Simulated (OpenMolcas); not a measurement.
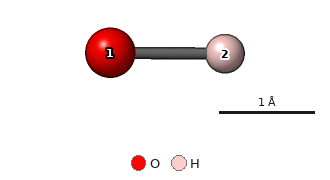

**Figure 1.** The structure as given in the input (ball-and-stick view, seen on its broad side; atoms are numbered from 1 in the order of the input).

## Single-point calculation of HO (part 1 of 3)

The run: single-point calculation of HO, multiplicity 2. Method and program: MRCI/6-31G (OpenMolcas 26.06).

A bond length was changed on purpose from its optimised value.

## Input
```
&GATEWAY
  BasLib
  $CurrDir
  Coord
  2
  angstrom
  O        0.623787      -0.199714       0.321808
  H       -0.415880       0.133150      -0.214550
  Basis
  6-31G
  Group
  NoSym

&SEWARD

&RASSCF
  FileOrb
  $CurrDir/step2.RasOrb
  Spin
  2
  Nactel
  5 0 0
  Inactive
  2
  Ras2
  5
  OrbListing
  Nothing
  OrbAppear
  Compact

&MOTRA
  LumOrb
  Frozen
  1

&GUGA
  Electrons
  7
  Spin
  2
  Inactive
  1
  Active
  5
  CIAll
  1

&MRCI
  SDCI
```

Run on 1 thread of Arm Neoverse V2, 24 GiB of memory available, shared host.

Launched with:
```bash
export MOLCAS_MEM=1860
pymolcas step8.input > step8.log
```

## What the program printed
```
--- Start Module: gateway ---

                                              &GATEWAY

                       available to each process: 1.9 GB of memory, 1 thread

 Basis Set     1 Label: O.6-31G
 Basis set is read from library:.
 basistype.tbl is not found

 Basis Set     2 Label: H.6-31G
 Basis set is read from library:.
 basistype.tbl is not found

++    Symmetry information:
      ---------------------

                    Character Table for C1

                             E
                    a        1  x, y, xy, Rz, z, xz, Ry, yz, Rx, I
--

++    Basis set information:
      ----------------------

      Basis set label: O.6-31G.........

      Electronic valence basis set:
      ------------------
      Associated Effective Charge   8.000000 au
      Associated Actual Charge      8.000000 au
      Nuclear Model: Point charge

      Shell  nPrim  nBasis  Cartesian Spherical Contaminant
         s      10       3        X
         p       4       2        X

      Basis set label: H.6-31G.........

      Electronic valence basis set:
      ------------------
      Associated Effective Charge   1.000000 au
      Associated Actual Charge      1.000000 au
      Nuclear Model: Point charge

      Shell  nPrim  nBasis  Cartesian Spherical Contaminant
         s       4       2        X
--

++    Molecular structure info:
      -------------------------

                    ************************************************
                    **** Cartesian Coordinates / bohr, angstrom ****
                    ************************************************

     Center  Label                x              y              z                     x              y              z
        1      O1               1.178787      -0.377405       0.608129              0.623787      -0.199714       0.321808
        2      H2              -0.785899       0.251617      -0.405441             -0.415880       0.133150      -0.214550
--

            Nuclear Potential Energy              3.48057017 au

--- Stop Module: gateway /rc=_RC_ALL_IS_WELL_ ---

--- Start Module: seward ---

                                              &SEWARD

                       available to each process: 1.9 GB of memory, 1 thread

               SEWARD will generate:
                  Multipole Moment integrals up to order  2
                  Kinetic Energy integrals
                  Nuclear Attraction integrals (point charge)
                  One-Electron Hamiltonian integrals
                  Velocity integrals
                  Orbital angular momentum around (  1.0623  -0.3401   0.5481 )
                  Velocity quadrupole around (  1.0623  -0.3401   0.5481 )
                  Two-Electron Repulsion integrals

                   Integrals are discarded if absolute value <: 1.00E-14
                   Integral cutoff threshold is set to       <: 1.00E-16

            Nuclear Potential Energy              3.48057017 au

      Basis set specifications :
      Symmetry species         a
      Basis functions           11

--- Stop Module: seward /rc=_RC_ALL_IS_WELL_ ---

--- Start Module: rasscf ---

                                              &RASSCF

                       available to each process: 1.9 GB of memory, 1 thread

      Header of the ONEINT file:
      --------------------------

      OrdInt status: non-squared

      Cartesian coordinates in angstrom:
      -----------------------------------------------------
      No.  Label        X            Y            Z
      -----------------------------------------------------
       1   O1         0.62378700  -0.19971400   0.32180800
       2   H2        -0.41588000   0.13315000  -0.21455000
      -----------------------------------------------------
      Nuclear repulsion energy =    3.48057017

++    Wave function specifications:
      -----------------------------

      Number of closed shell electrons           4
      Number of electrons in active shells       5
      Max number of holes in RAS1 space          0
      Max nr of electrons in RAS3 space          0
      Number of inactive orbitals                2
      Number of active orbitals                  5
      Number of secondary orbitals               4
      Spin quantum number                      0.5
      State symmetry                             1
--

++    Orbital specifications:
      -----------------------

      Symmetry species                           1
                                                 a
      Frozen orbitals                            0
      Inactive orbitals                          2
      Active orbitals                            5
      RAS1 orbitals                              0
      RAS2 orbitals                              5
      RAS3 orbitals                              0
      Secondary orbitals                         4
      Deleted orbitals                           0
      Number of basis functions                 11
--

++    CI expansion specifications:
      ----------------------------

      Number of CSFs                            75
      Number of determinants                   100
      Number of root(s) required                 1
      Root chosen for geometry opt.              1
      CI root used                               1

      highest root included in the CI            1
      max. size of the explicit Hamiltonian     75
--

++    Optimization specifications:
      ----------------------------

      RASSCF algorithm: Conventional
      Maximum number of macro iterations       200
      Maximum number of SX iterations          100
      Threshold for RASSCF energy            1.000E-08
      Threshold for max MO rotation          1.000E-01
      Threshold for max BLB element          1.000E-04
      Level shift parameter                  5.000E-01
      Make Quasi-Newton update
--

      The MO-coefficients are taken from the file:
      step2.RasOrb
      Title: RASSCF average (pseudo-natural) orbitals

      Total molecular charge    0.00

      ************************************************************************************************************************
      *                                            Wave function control section                                             *
      ************************************************************************************************************************

                                         RASSCF iterations: Energy and convergence statistics
                                         ----------------------------------------------------

          iter iter root      energy       change     param      element    value   shift minimum  type update hh:mm:ss
 Nr of preliminary CI iterations:   1
        1   1    4    1   -75.38890638    0.00E+00  -3.86E-05    3   8 1 -1.15E-05   0.00   0.00    SX    NO    0:00:00
        2   1    4    1   -75.38890638   -2.43E-10   1.14E-05    3   8 1 -4.59E-06   0.00   0.00    SX    NO    0:00:00
        3   1    3    1   -75.38890638   -4.79E-11  -9.45E-06    3   8 1 -2.47E-06   0.00   0.00    SX    NO    0:00:00
        4   1    3    1   -75.38890638   -1.56E-11   5.38E-06    3   8 1 -1.38E-06   0.00   0.00    SX    NO    0:00:00
      Convergence after  4 iterations
        5   1    3    1   -75.38890638   -7.23E-12   5.38E-06    3   8 1 -7.41E-07   0.00   0.00    SX    NO    0:00:00

      ************************************************************************************************************************
                                                      Wave function printout:
                       occupation of active orbitals, and spin coupling of open shells (u,d: Spin up or down)
      ************************************************************************************************************************

      Note: transformation to natural orbitals
      has been made, which may change the order of the CSFs.

      printout of CI-coefficients larger than  0.05 for root  1
      energy=     -75.388906
      conf/sym  11111     Coeff  Weight
             2  2u200   0.97947 0.95937
             6  2udu0   0.05823 0.00339
            22  2u020  -0.16159 0.02611
            53  0u202   0.05829 0.00340

      Natural orbitals and occupation numbers for root  1
      sym 1:   1.986043   1.000000   1.937150   0.063574   0.013234

      ************************************************************************************************************************
      *                                                    Final results                                                     *
      ************************************************************************************************************************

++    Final optimization conditions:
      ------------------------------

      Average CI energy                             -75.38890638
      RASSCF energy for state  1                    -75.38890638
      Super-CI energy                                -0.00000000
      RASSCF energy change                           -0.00000000
      Max change in MO coefficients              -1.063E-05
      Max non-diagonal density matrix element     5.381E-06
      Maximum BLB matrix element                 -7.406E-07
      (orbital pair   3,   8 in symmetry   1)
      Norm of electronic gradient            9.761E-07
--

      Final state energy(ies):
      ------------------------

::    RASSCF root number  1 Total energy:    -75.38890638
      Von Neumann Entropy (Root   1) =  0.76071

      Mulliken population analysis for root number:  1
      -----------------------------------------------

++    Molecular charges:
      ------------------

      Mulliken charges per centre
      ---------------------------

                O1      H2
      Total    8.3092  0.6908

      N-E     -0.3092  0.3092

      Total electronic charge=    9.000000

      Total            charge=   -0.000000
--

      Expectation values of various properties for root number:  1
      -----------------------------------------------------------

++    Molecular properties:
      ---------------------

      Charge (e):
                      =   -0.0000
      Dipole Moment (debye):
      Origin of the operator (angstrom)=    0.5622   -0.1800    0.2900
                   X= -1.5765E+00               Y=  5.1564E-01               Z= -8.0972E-01           Total=  1.8458E+00
      Quadrupole Moment (debye*angstrom):
      Origin of the operator (angstrom)=    0.5622   -0.1800    0.2900
                  XX= -4.5226E+00              XY= -4.3661E-01              XZ=  4.7613E-01              YY= -6.4469E+00
                  YZ= -5.7542E-01              ZZ= -5.4134E+00
      In traceless form (debye*angstrom)
                  XX=  1.4076E+00              XY= -6.5492E-01              XZ=  7.1419E-01              YY= -1.4790E+00
                  YZ= -8.6314E-01              ZZ=  7.1406E-02
--

      Mulliken spin population analysis for root number:  1
      ---------------------------------------------------

++    Molecular charges:
      ------------------

      Mulliken spin population per centre
      ---------------------------

                O1      H2
      Total    1.0581 -0.0581

      Total electronic spin=    1.000000
--

      Average orbitals are written to the RASORB file
      Natural orbitals for root   1 are written to the RASORB.1 file
      Spin density orbitals for root   1 are written to the SPDORB.1 file

--- Stop Module: rasscf /rc=_RC_ALL_IS_WELL_ ---

--- Start Module: motra ---

                                               &MOTRA

                       available to each process: 1.9 GB of memory, 1 thread

      *** WARNING: Default frozen orbitals is overwritten by user input.
      *** Default values:   1

      Header of the integral files:

      Header of MO coefficients source file:
      * RASSCF average (pseudo-natural) orbitals

      Cartesian coordinates in angstrom:
      -----------------------------------------------------
      No.  Label        X            Y            Z
      -----------------------------------------------------
       1   O1         0.62378700  -0.19971400   0.32180800
       2   H2        -0.41588000   0.13315000  -0.21455000
      -----------------------------------------------------
      Nuclear repulsion energy =    3.48057017

      Orbital specifications:
      -----------------------

      Symmetry species:              1
      Number of basis functions:    11
      Frozen orbitals:               1
      Deleted orbitals:              0
      Number of orbitals used:      10

       SYMMETRY  BASIS FUNCTIONS       ORBITALS      INTEGRALS   CPU(SEC)  I/O(SEC)
        1 1 1 1   11  11  11  11    10  10  10  10        1540       0.00      0.00

       TOTAL CPU TIME(SEC)    0.00TOTAL I/O TIME(SEC)    0.00

--- Stop Module: motra /rc=_RC_ALL_IS_WELL_ ---

--- Start Module: guga ---

                                               &GUGA

                       available to each process: 1.9 GB of memory, 1 thread

      ************************************************************************************************************************
      *                                                        Title:                                                        *
      *                                                 (No title was given)                                                 *
      ************************************************************************************************************************

      ALL SINGLE AND DOUBLE REPLACEMENTS

      NUMBER OF ELECTRONS IN CI         7
      TOTAL SPIN QUANTUM NUMBER      0.50

              ORBITALS PER SYMMETRY
                  1
      INACTIVE    1
      ACTIVE      5
      VALENCE     0
      CORE        0
      ONEOCC      0
  Number of vertices                   77                   57

      INTERNAL CONFIGURATIONS (FORMAL)

      NUMBER OF VALENCE STATES             210
      NUMBER OF DOUBLET COUPLED SINGLES    364
      NUMBER OF TRIPLET COUPLED DOUBLES    195
      NUMBER OF SINGLET COUPLED DOUBLES    210

      OCCUPATION OF REFERENCE STATES

      REF.STATE  ORB: 1   2   3   4   5
          1           0   0   1   2   2
          2           0   0   2   1   2
          3           0   0   2   2   1
          4           0   1   0   2   2
          5           0   1   1   1   2
          6           0   1   1   2   1
          7           0   1   1   1   2
          8           0   1   1   2   1
          9           0   1   2   0   2
         10           0   1   2   1   1
         11           0   1   2   1   1
         12           0   1   2   2   0
         13           0   2   0   1   2
         14           0   2   0   2   1
         15           0   2   1   0   2
         16           0   2   1   1   1
         17           0   2   1   1   1
         18           0   2   1   2   0
         19           0   2   2   0   1
         20           0   2   2   1   0
         21           1   0   0   2   2
         22           1   0   1   1   2
         23           1   0   1   2   1
         24           1   0   1   1   2
         25           1   0   1   2   1
         26           1   0   2   0   2
         27           1   0   2   1   1
         28           1   0   2   1   1
         29           1   0   2   2   0
         30           1   1   0   1   2
         31           1   1   0   2   1
         32           1   1   1   1   1
         33           1   1   1   0   2
         34           1   1   1   1   1
         35           1   1   1   1   1
         36           1   1   1   2   0
         37           1   1   2   0   1
         38           1   1   2   1   0
         39           1   1   0   1   2
         40           1   1   0   2   1
         41           1   1   1   0   2
         42           1   1   1   1   1
         43           1   1   1   1   1
         44           1   1   1   2   0
         45           1   1   2   0   1
         46           1   1   2   1   0
         47           1   2   0   0   2
         48           1   2   0   1   1
         49           1   2   0   1   1
         50           1   2   0   2   0
         51           1   2   1   0   1
         52           1   2   1   1   0
         53           1   2   1   0   1
         54           1   2   1   1   0
         55           1   2   2   0   0
         56           2   0   0   1   2
         57           2   0   0   2   1
         58           2   0   1   0   2
         59           2   0   1   1   1
         60           2   0   1   1   1
         61           2   0   1   2   0
         62           2   0   2   0   1
         63           2   0   2   1   0
         64           2   1   0   0   2
         65           2   1   0   1   1
         66           2   1   0   1   1
         67           2   1   0   2   0
         68           2   1   1   0   1
         69           2   1   1   1   0
         70           2   1   1   0   1
         71           2   1   1   1   0
         72           2   1   2   0   0
         73           2   2   0   0   1
         74           2   2   0   1   0
         75           2   2   1   0   0
      WAVE-FUNCTION SYMMETRY LABEL:  1

      INTERNAL CONFIGURATIONS (REAL)

      NUMBER OF VALENCE STATES             210
      NUMBER OF DOUBLET COUPLED SINGLES    364
      NUMBER OF TRIPLET COUPLED DOUBLES    195
      NUMBER OF SINGLET COUPLED DOUBLES    210

      COEFFICIENTS FOR DIAG     8434
      TIME FOR DIAG                0

      COEFFICIENTS FOR ABCI     3619
      MAXIMUM NUMBER OF ELEMENTS  1044
      TIME FOR ABCI                0

      COEFFICIENTS FOR IJKL   141573
      TIME FOR IJKL                0
```

The OpenMolcas run behind this (2 atoms in its input) took 1.8 s on one thread of Arm Neoverse V2. The machine was shared with other jobs, which can slow a run.
